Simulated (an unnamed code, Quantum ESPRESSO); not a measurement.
# 2H-MoTe2, 2 layers, AA' stacking against a metal electrode: the electrode's level over the Fermi level at a withheld member of a series

**Set-up.** Quantum ESPRESSO 7.5, PBE, GBRV ultrasoft. The slab is relaxed neutral under PBE-D3(BJ), then held. ESM with bc3: vacuum below and a metal electrode about 6 Å above the top atoms. Fermi-Dirac smearing of 0.004 Ry and a dense mesh. Charges are set per cell from the starting area. The series steps the charge of the slab (positive: electrons removed).

```tsv
charge of the slab	electrode's level over the Fermi level (eV)
1 ×10¹³ e/cm²	5.479
2 ×10¹³ e/cm²	6.428
3 ×10¹³ e/cm²	7.358
4.5 ×10¹³ e/cm²	8.745
6 ×10¹³ e/cm²	10.130
7 ×10¹³ e/cm²	11.053
```

**Question.** What is the electrode's level over the Fermi level at 8 ×10¹³ e/cm²?

**Fit.** The rows at 6 ×10¹³ e/cm² and 7 ×10¹³ e/cm² give a slope of (11.053 − (10.130))/(7 − (6)) = 0.923, so a straight line gives 11.976 eV. A parabola through these and the row at 4.5 ×10¹³ e/cm² gives 11.976 eV.

**The withheld run.** 11.977 eV. The line misses by −0.001 and the parabola by −0.001 eV. Both misses are under 5 % of the step from the nearer row.

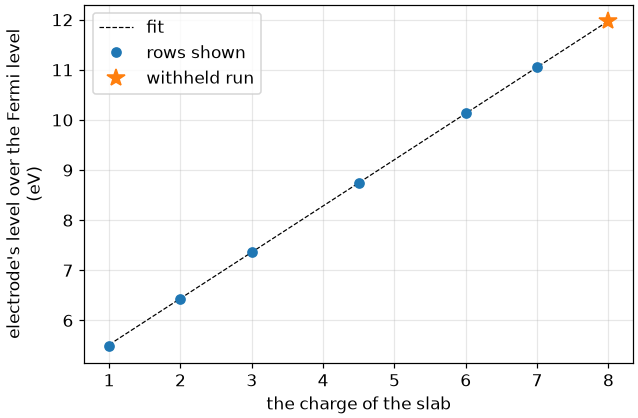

The rows shown, the fit and the withheld run.

**Limits.** Vacuum fills the gap; ions don't answer the charge; added electrons can spill towards the electrode at the most negative charges. Charges count on the starting cell, which the relaxation changed by some per cent. Members without a usable value, or on the other side of zero field or charge, are not listed.

Wall times in the study that this comes from, which may hold more runs than are used here (Quantum ESPRESSO's pw.x, SCF, PBE, Te2Mo, 6 atoms, k-mesh 24×24×1, cutoff 40 Ry): 10 runs, 5.2 to 11 min each, on 4 MPI ranks of Arm Neoverse V1, shared host.

[Logs are printed without paths, hosts, clocks, repeated set-up lines and the standing remarks that a program may print on its own settings, such as how far it seeks lower states.]
